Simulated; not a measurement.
# Band structure of Hf₂CO₂ MXene monolayer

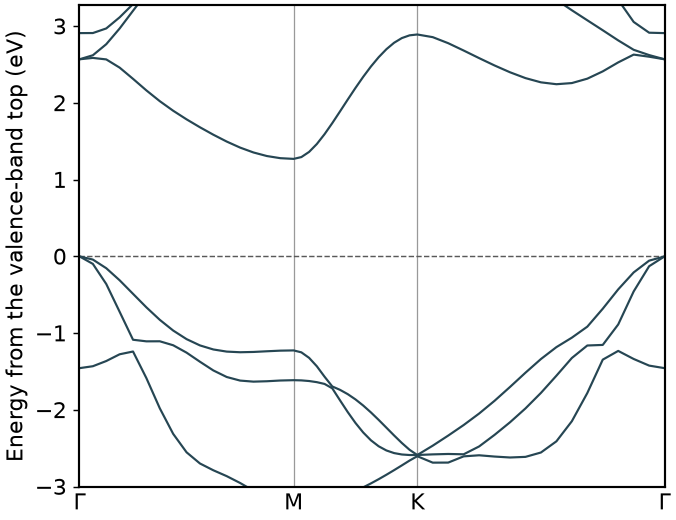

Hf₂CO₂ MXene monolayer; a = 3.256 Å in the plane. These bands were computed with r²SCAN (a plane-wave cutoff of 500 eV and 18 × 18 × 1 k-points). Zero is the top of the valence band.

Along this path the valence-band top lies at Γ and the conduction-band bottom at M. That makes an indirect gap of 1.27 eV. Vertical transitions start at 2.50 eV, at M. Spin–orbit coupling is left out.

| point | highest filled (eV) | lowest empty (eV) | difference (eV) |
| --- | --- | --- | --- |
| Γ | 0.00 | 2.57 | 2.57 |
| M | −1.23 | 1.27 | 2.50 |
| K | −2.59 | 2.89 | 5.48 |

Cost of the run (SCF, bands and DOS, r2SCAN-D4, Hf2CO2, 5 atoms, k-mesh 18×18×1, cutoff 500 eV): 29 s of wall time on 4 threads of Intel Xeon Platinum 8488C (Sapphire Rapids), shared host.
